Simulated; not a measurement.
# CH₄CdS₂: geometry optimisation

Aim: relax CH₄CdS₂ at this level.

Program: an electronic-structure code. Level of theory: RHF/def2-SVP. These are calculated values, not measurements.

### 1 The system as given

8 atoms, charge 0, spin multiplicity 1.

Atoms are counted from 1 here; the program's logs count them from 0.

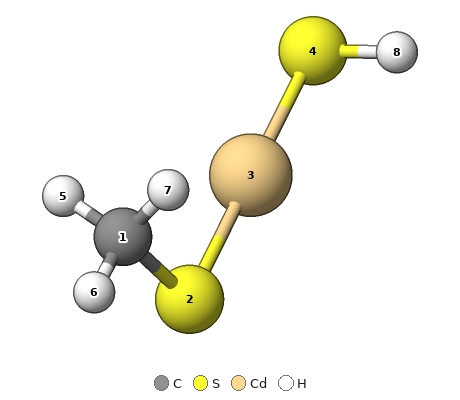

The starting geometry (carbon grey, sulfur yellow, cadmium orange, hydrogen white); atoms are numbered from 1 in the order of the file.

As a file:

```xyz
8

C    -0.7993    1.5571    0.5222
S    -1.6034    0.0146   -0.0879
Cd    0.2312   -1.3083   -0.7609
S     2.0714   -2.6376   -1.4187
H    -0.2588    2.0945   -0.2805
H    -1.6236    2.2057    0.8783
H    -0.1158    1.3711    1.3726
H     2.0984   -3.2971   -0.2250
```

### 2 Relaxation

The input, input.yaml:

```yaml
crystal:
  periodic: [false, false, false]
  atoms:
    - { symbol: C, position_ang: [-0.799254, 1.557112, 0.522215] }
    - { symbol: S, position_ang: [-1.603434, 0.014577, -0.087947] }
    - { symbol: Cd, position_ang: [0.2312, -1.308259, -0.760887] }
    - { symbol: S, position_ang: [2.071413, -2.637606, -1.418736] }
    - { symbol: H, position_ang: [-0.258849, 2.094532, -0.280478] }
    - { symbol: H, position_ang: [-1.623644, 2.205713, 0.878282] }
    - { symbol: H, position_ang: [-0.115774, 1.371067, 1.372551] }
    - { symbol: H, position_ang: [2.098362, -3.297135, -0.224999] }
basis:
  gaussian: { orbitals: def2-SVP }
hamiltonian:
  xc: hf
output:
  forces: true
relax:
  f_tol: 0.003
  max_steps: 120
```

Started as:

```sh
$ dft run input.yaml --threads 1 --pin off --max-ram 2560MiB --backend cpu --events-out ev --progress --plain --runs-dir out
```

Output (excerpt; [...] marks lines left out):

```text
Warning: RAYON_NUM_THREADS=1 ignored (pool sized by the plan → 1); use --threads N
[...]
Functional definition: HF
[...]
1070 factors; integrals over basis functions are off by at most 2.4e-4 eV
[...]
mean field -27262.00603210 eV, -1001.8602428283 hartree, gradient 7.0e-5 eV, S^2 0.000000; 0 other end points of the search recorded, 0 dependent functions left out
[...]
reference -27262.00603210 eV, -1001.8602428283 hartree; 31, 31 occupied and 70, 70 virtual orbitals, 1070 factors
relax step   1: F+E_penalty+E_count = -27262.00603210 eV  Δ(F+E_penalty+E_count) = +0.000e0 eV  max|allowed force component| = 6.522e-1 eV/Å  Δτ_max = 0.0000 Å  (37 SCF iters, accepted)
[...]
relax step   6: F+E_penalty+E_count = -27262.05029143 eV  Δ(F+E_penalty+E_count) = -6.175e-5 eV  max|allowed force component| = 9.997e-3 eV/Å  Δτ_max = 0.0124 Å  (37 SCF iters, accepted)
[...]
relax step   7: F+E_penalty+E_count = -27262.05032605 eV  Δ(F+E_penalty+E_count) = -3.462e-5 eV  max|allowed force component| = 1.822e-3 eV/Å  Δτ_max = 0.0038 Å  (37 SCF iters, accepted)
1070 factors; integrals over basis functions are off by at most 2.6e-4 eV
mean field -27262.05032605 eV, -1001.8618706009 hartree, gradient 1.4e-5 eV, S^2 0.000000; 1 other end points of the search recorded, 0 dependent functions left out
[...]
reference -27262.05032605 eV, -1001.8618706009 hartree; 31, 31 occupied and 70, 70 virtual orbitals, 1070 factors
Total energy: -27262.05032605 eV, -1001.8618706009 hartree
Atom 0 at    -0.818117     1.586419     0.532854 Å, force    -0.000008     0.001308     0.000627 eV/Å
Atom 1 at    -1.603055     0.048400    -0.087358 Å, force    -0.000051    -0.001822    -0.000877 eV/Å
Atom 2 at     0.226042    -1.325265    -0.754009 Å, force    -0.000372    -0.000270     0.000488 eV/Å
Atom 3 at     2.053535    -2.705449    -1.428876 Å, force    -0.000164     0.000392    -0.000289 eV/Å
Atom 4 at    -0.256557     2.098860    -0.245732 Å, force     0.000304    -0.000009     0.000241 eV/Å
Atom 5 at    -1.626853     2.238410     0.857108 Å, force     0.000252     0.000387    -0.000020 eV/Å
Atom 6 at    -0.168672     1.397067     1.385284 Å, force    -0.000000     0.000003    -0.000271 eV/Å
Atom 7 at     2.193697    -3.338441    -0.259271 Å, force     0.000040     0.000011     0.000101 eV/Å
Dipole moment:     0.100183     0.195520     0.269120 e Å
```

Run time: 22 s. Hardware: 1 thread of Arm Neoverse V1, shared host; peak memory 0.21 GiB.

Energy and force along the way:

| step | energy from step 1 (eV) | largest force component (eV/Å) |
| --- | --- | --- |
| 1 | 0.0000 | 0.6522 |
| 2 | -0.0225 | 0.4207 |
| 3 | -0.0378 | 0.4824 |
| 4 | -0.0412 | 0.3600 |
| 5 | -0.0442 | 0.0260 |
| 6 | -0.0443 | 0.0100 |
| 7 | -0.0443 | 0.0018 |

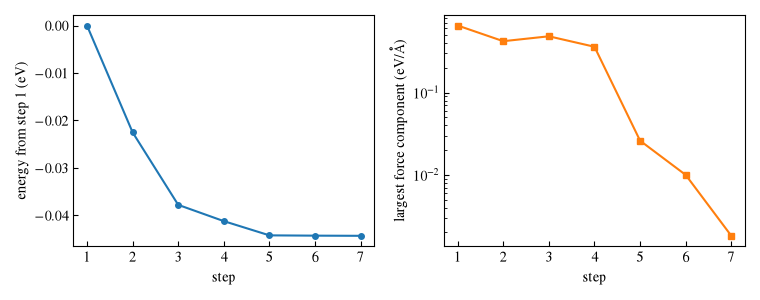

Energy and force, step by step.

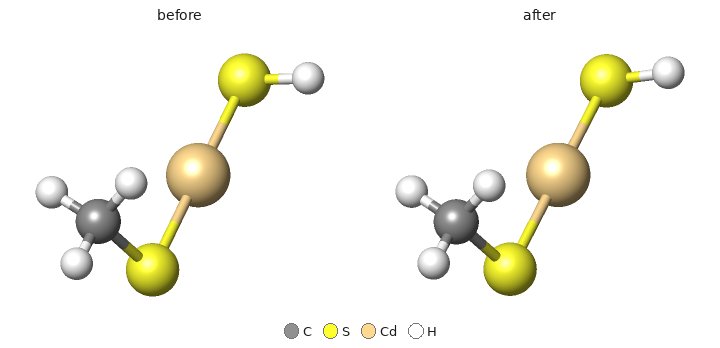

Before and after, at one scale.

Bonds that changed most:

| bond | before (Å) | after (Å) | change (Å) |
| --- | --- | --- | --- |
| S4–H8 | 1.364 | 1.337 | -0.027 |
| Cd3–S4 | 2.364 | 2.387 | +0.024 |
| S2–Cd3 | 2.360 | 2.383 | +0.023 |
| C1–H6 | 1.108 | 1.088 | -0.019 |
| C1–H5 | 1.107 | 1.088 | -0.019 |
| C1–H7 | 1.107 | 1.088 | -0.018 |
| C1–S2 | 1.843 | 1.835 | -0.009 |

### 3 Outcome

| quantity | value |
| --- | --- |
| energy gained | 0.0443 eV |
| root mean square move | 0.057 Å |
| dipole moment | 1.67 D |

In words: Bond lengths: C1–S2 1.835 Å, C1–H5 1.088 Å, C1–H6 1.088 Å, C1–H7 1.088 Å, S2–Cd3 2.383 Å, Cd3–S4 2.387 Å, S4–H8 1.337 Å. Angles: S2–C1–H5 111.9°, S2–C1–H6 106.6°, S2–C1–H7 112.0°, H5–C1–H6 108.3°, H5–C1–H7 109.5°, H6–C1–H7 108.3°, C1–S2–Cd3 104.4°, S2–Cd3–S4 179.8°, Cd3–S4–H8 96.1°. No frequencies were computed here.
